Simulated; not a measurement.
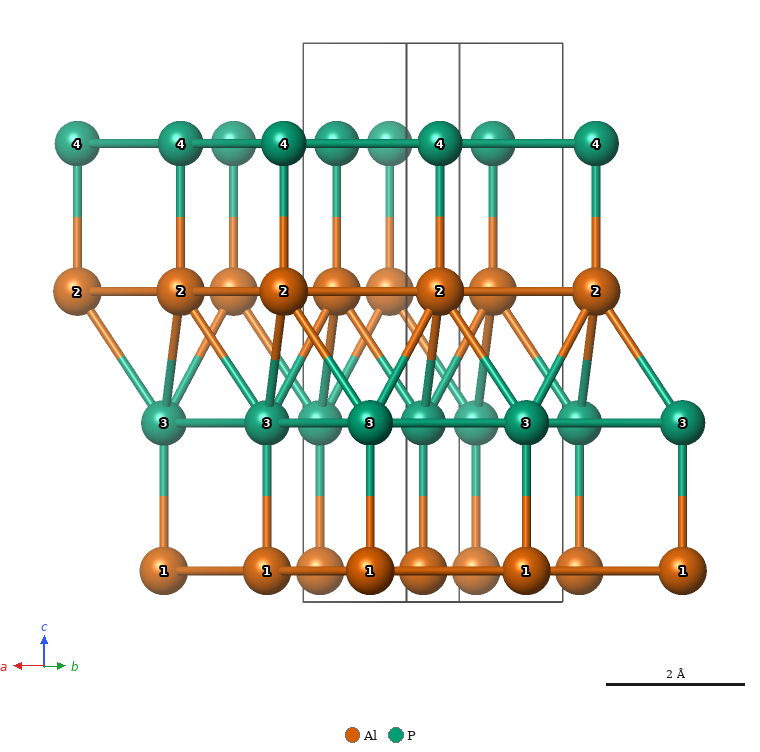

Figure 1. The structure as given in the input (ball-and-stick view of the cell of the calculation, repeated 3 × 3 × 1, seen at an oblique angle; atoms are numbered from 1 in the order of the input). Near neighbours in the crystal (not all of them lie inside the picture): Al has 6 Al at 2.31 Å and 4 P at 2.15 to 2.33 Å; P has 4 Al at 2.15 to 2.33 Å and 6 P at 2.31 Å.

**Run report: AlP, single-point calculation**

AlP (P6₃mc, 4 atoms in the cell), computed with DFT, PBE, all-electron LAPW, scalar-relativistic, no spin polarisation.

It belongs to a series of runs on one base structure; here: wurtzite relaxed under pressure, LAPW. Figures and captions count atoms from 1; the log counts them from 0 in places.

## Input file
```yaml
crystal:
  lattice:
    - [2.3121878409, 0.0, 0.0]
    - [-1.1560939204, 2.0024134085, 0.0]
    - [0.0, 0.0, 8.1353187935]
  atoms:
    - { symbol: Al, position: [0.3333333333, 0.6666666667, 0.0556079588] }
    - { symbol: Al, position: [0.6666666667, 0.3333333333, 0.5556079588] }
    - { symbol: P, position: [0.3333333333, 0.6666666667, 0.3203920412] }
    - { symbol: P, position: [0.6666666667, 0.3333333333, 0.8203920412] }
kpoints:
  mp_grid: { grid: [11, 11, 6] }
scf:
  occupations: { method: fermi_dirac, width: 0.05 }
hamiltonian:
  xc: pbe
  pseudopotentials: { kind: all_electron, lapw: { basis_error: 0.0005 } }
output:
  forces: true
  stress: true
  eigenvalues: true
  populations: true
```

Launched with:
```bash
dft run input.yaml --threads 1 --pin off --max-ram 3584MiB --backend cpu --events-out ev --progress --plain --runs-dir out
```

## Log
```
Al: projections on atomic orbitals take those of the free atom 1s2 2s2 2p6 3s2 3p1, of charge +0.00 (hamiltonian.pseudopotentials.projection_atoms)
P: projections on atomic orbitals take those of the free atom 1s2 2s2 2p6 3s2 3p3, of charge +0.00 (hamiltonian.pseudopotentials.projection_atoms)
LAPW: plane waves up to 9.038 Å⁻¹, error target 5.0e-4 eV per atom; small_component_spin mean_spin; Al in spheres of 1.098 Å, 11 of its electrons in bands, Dirac shells []; P in spheres of 1.056 Å, 13 of its electrons in bands, Dirac shells [] (how accurate: hamiltonian.pseudopotentials.lapw.basis_error, Limitations)
Engine: dft, x86_64-unknown-linux-gnu
Pseudopotentials: kind: all_electron
Pseudopotential: Al, LAPW, valence charge 11, lapw/all_electron/scalar/gaussian/Al, Koelling and Harmon's equation, gaussian nucleus
Pseudopotential: P, LAPW, valence charge 13, lapw/all_electron/scalar/gaussian/P, Koelling and Harmon's equation, gaussian nucleus
Functional definition: PBE
  parameter kappa = 0.804
  parameter beta = 0.06672455060314922
  exchange = pbe_x(kappa = kappa, mu = beta*pi^2/3)
  correlation = pbe_c(beta = beta)
Crystal: 4 atoms, lattice volume = 37.666 Å³
Basis set: ecut = 311.22201735208216 eV, 473 PW (Γ), exchange–correlation at level 2
Bands: 29, of which v1, the nominal top of the filled ones, is band 24 counted from 1 (23 counted from 0)
Symmetry: 12 space group operations
Space group: P63mc (ITA 186), of the structure as read, at distance tolerance 3.4e-5 Å
k-points: 64 of 726 (time reversal used)
Non-local potential: Al, projectors of the file, none
Non-local potential: P, projectors of the file, none
Initial density: superposition of atomic densities (chi_scale 0.1, normalization cell, long waves kept (reshape's long-wave potential 0.02 eV rms))
Initial wavefunctions: plane waves of lowest kinetic energy (no species holds an atomic orbital)
Functional: x = pbe(κ = 0.804, μ = 0.2195149727645171), c = pbe(β = 0.06672455060314922)
iter 1 solved again at ethr=2.06e-3 eV; its pass at ethr=1.00e-1 eV (dr2=9.87e-1 eV) is discarded
SCF iter   1: F=—  HF=-31825.619429 eV  |F-HF|=—  |Δ(HF+E_count)|=         —  Δρ=3.99e-2  dr2=9.87e-1  ethr=2.06e-3  ⟨swp⟩=2.0  Hψ=13069  notcnv=0
preconditioner: auto → none  [metal: Δε(μ)=0.067 eV  Ē_g=11.812 eV  σ=0.050 eV  W_gap=0.32  n_scr=6 (ndim 8)  ℏωp=24.2 eV  f_vac=0.000  D(μ)=1.45/eV (n_scr^D=6)  sad-step TF]
SCF iter   2: F=—  HF=-31825.427360 eV  |F-HF|=—  |Δ(HF+E_count)|=   1.92e-1  Δρ=2.48e-2  dr2=3.95e-1  ethr=2.06e-3  ⟨swp⟩=2.0  Hψ=5175  notcnv=0
SCF iter   3: F=—  HF=-31825.328188 eV  |F-HF|=—  |Δ(HF+E_count)|=   9.92e-2  Δρ=6.04e-3  dr2=4.59e-2  ethr=8.23e-4  ⟨swp⟩=3.3  Hψ=5951  notcnv=0
SCF iter   4: F=—  HF=-31825.316945 eV  |F-HF|=—  |Δ(HF+E_count)|=         —  Δρ=2.33e-3  dr2=6.86e-3  ethr=9.55e-5  ⟨swp⟩=3.0  Hψ=5702  notcnv=0
the basis was enlarged: its passes take 707.2 KiB over the memory plan, 1 of 1 planned eigensolver slots
SCF iter   5: F=—  HF=-31825.315176 eV  |F-HF|=—  |Δ(HF+E_count)|=   1.77e-3  Δρ=8.44e-4  dr2=8.12e-4  ethr=1.43e-5  ⟨swp⟩=3.0  Hψ=5505  notcnv=0
iter 6 solved again at ethr=6.07e-8 eV; its pass at ethr=1.69e-6 eV (dr2=2.91e-5 eV) is discarded
SCF iter   6: F=—  HF=-31825.314930 eV  |F-HF|=—  |Δ(HF+E_count)|=   2.46e-4  Δρ=1.82e-4  dr2=2.90e-5  ethr=6.07e-8  ⟨swp⟩=2.0  Hψ=8830  notcnv=0
SCF iter   7: F=—  HF=-31825.314922 eV  |F-HF|=—  |Δ(HF+E_count)|=   7.76e-6  Δρ=3.28e-5  dr2=8.48e-7  ethr=6.04e-8  ⟨swp⟩=3.0  Hψ=5064  notcnv=0
SCF iter   8: F=-31825.314922 eV  HF=-31825.314922 eV  |F-HF|=6.40e-9  |Δ(HF+E_count)|=   2.00e-7  Δρ=3.69e-6  dr2=9.58e-9  ethr=1.77e-9  ⟨swp⟩=3.0  Hψ=5174  notcnv=0
SCF 1 converged in 8 iterations: F = -31825.314922 eV  dr2 = 9.58e-9
SCF converged after 8 iterations
Free energy (F): -31825.314922 eV
Harris-Foulkes:  -31825.314922 eV  (|F-HF|=6.40e-9)
Internal energy: -31825.312301 eV  (E = F + TS)
E sigma→0 (E₀):  -31825.313611 eV
Entropy (-TS):   -0.002621 eV (-0.655 meV/atom)
Fermi energy:    19.868476 eV
--- Per-component energies (eV) ---
  E_band       = -2471.130652
  E_kinetic    = 32007.867793
  E_xc         = -2299.554385
  E_electrostatic = -61533.625708  (all electrons and nuclei)
  E_smearing   = -0.002621  (= −TS)
  E_closure    = 0.000000  (closes the sum)
  E_atoms      = -31814.814375  (free atoms, spherical and without spin; not in F)
  Σ components = -31825.314922   (vs F -31825.314922, Δ=0.00e0)
  Basis errors (estimates in eV, not in F): energy 1.9e-4 per atom: plane waves 1.7e-4 (9.3e-5 summed), levels above the bands 5.3e-35, relativity 8.2e-9, radial functions 2.1e-5, core shells 2.0e-11; eigenvalues (radial functions only) 9.0e-7; not estimated: angular momenta, meshes, grids; target (lapw.basis_error) 5.0e-4; muffin-tin radii Al 1.098 Å, P 1.056 Å
--- Forces (eV/Å), atoms counted from 1 ---
  atom   1  Al    -0.00000000    -0.00000000     0.00237847
  atom   2  Al     0.00000000     0.00000000     0.00237847
  atom   3  P     -0.00000000    -0.00000000    -0.00236099
  atom   4  P      0.00000000     0.00000000    -0.00236099
  max |Σ_I F_I| component: 3.50e-5 eV/Å
--- Stress (GPa, compression-positive) ---
      129.685234      -0.000000       0.000000
       -0.000000     129.685234       0.000000
       -0.000000       0.000000     129.486906
  P = ⅓ Tr σ = 129.6191 GPa (1296.191 kbar)
--- Band table (eV; the first three rows and the last of 64) ---
  k-point 0: bands = ["-149.6096", "-149.6096", "-100.1053", "-100.1053", "-100.1053", "-100.1053", "-100.0351", "-100.0351", "-83.0168", "-83.0168", "-44.4718", "-44.4714", "-44.3438", "-44.3438", "-44.3438", "-44.3438", "0.0063", "0.6862", "5.4649", "9.3936", "10.9295", "19.2253", "20.5584", "30.2995", "30.8266", "30.8266", "30.8352", "30.8352", "32.4462"]
  k-point 1: bands = ["-149.6096", "-149.6096", "-100.1053", "-100.1053", "-100.1053", "-100.1053", "-100.0351", "-100.0351", "-83.0168", "-83.0168", "-44.4718", "-44.4714", "-44.3438", "-44.3438", "-44.3438", "-44.3438", "0.0431", "0.6283", "5.6324", "8.7180", "11.7269", "17.9454", "21.9088", "29.4318", "30.8269", "30.8269", "30.8344", "30.8344", "32.4658"]
  k-point 2: bands = ["-149.6096", "-149.6096", "-100.1053", "-100.1053", "-100.1053", "-100.1053", "-100.0351", "-100.0351", "-83.0168", "-83.0168", "-44.4717", "-44.4715", "-44.3438", "-44.3438", "-44.3438", "-44.3438", "0.1484", "0.4823", "6.1061", "7.7216", "13.0930", "16.2540", "23.8074", "27.7015", "30.8280", "30.8280", "30.8322", "30.8322", "32.5204"]
  k-point 63: bands = ["-149.6066", "-149.6066", "-100.1176", "-100.1176", "-100.1147", "-100.1147", "-100.0333", "-100.0333", "-82.9746", "-82.9746", "-44.5018", "-44.5018", "-44.4625", "-44.4625", "-44.4390", "-44.4390", "10.7820", "10.7820", "10.9058", "10.9058", "13.8273", "13.8273", "15.9378", "15.9378", "17.8896", "17.8896", "20.6085", "20.6085", "24.7413"]
--- Löwdin populations: 4 sites ---
  site symbol       q [e]
     0     Al     12.9272
     1     Al     12.9272
     2      P     14.7984
     3      P     14.7984
  spilling = 0.009800 (of n_electrons = 56.000000)
```

## File populations.tsv
```
# site	symbol	l	j	q
# orbitals = lowdin
# n_electrons = 56.000000
# spilling = 0.009800
# projection_atom_Al: 1s2 2s2 2p6 3s2 3p1
# projection_atom_P: 1s2 2s2 2p6 3s2 3p3
0	Al	0_1S	-	1.999459
0	Al	0_2S	-	1.956161
0	Al	0_3S	-	0.751258
0	Al	1_2P	-	5.985329
0	Al	1_3P	-	2.235033
1	Al	0_1S	-	1.999459
1	Al	0_2S	-	1.956161
1	Al	0_3S	-	0.751258
1	Al	1_2P	-	5.985329
1	Al	1_3P	-	2.235033
2	P	0_1S	-	1.999774
2	P	0_2S	-	1.983984
2	P	0_3S	-	1.475663
2	P	1_2P	-	5.996238
2	P	1_3P	-	3.342692
3	P	0_1S	-	1.999774
3	P	0_2S	-	1.983984
3	P	0_3S	-	1.475663
3	P	1_2P	-	5.996238
3	P	1_3P	-	3.342692
```

## Summary

| quantity | value |
| --- | --- |
| outcome | converged |
| space group (tolerance 0.01 Å) | P6₃mc (186) |
| electrons in bands (core shells apart) | 48 |
| free energy | −31825.3149 eV |
| Fermi energy | 19.868 eV |
| pressure | 129.62 GPa |
| largest force (length of the vector) | 0.002 eV/Å |
| hardware | 1 thread of Intel Xeon (Sapphire Rapids), 64 GiB of memory available, shared host |
| wall time | 25 s |
| peak memory | 0.43 GiB |

## Notes

The cell is under a pressure of 130 GPa at this level, so it is not at its equilibrium volume.
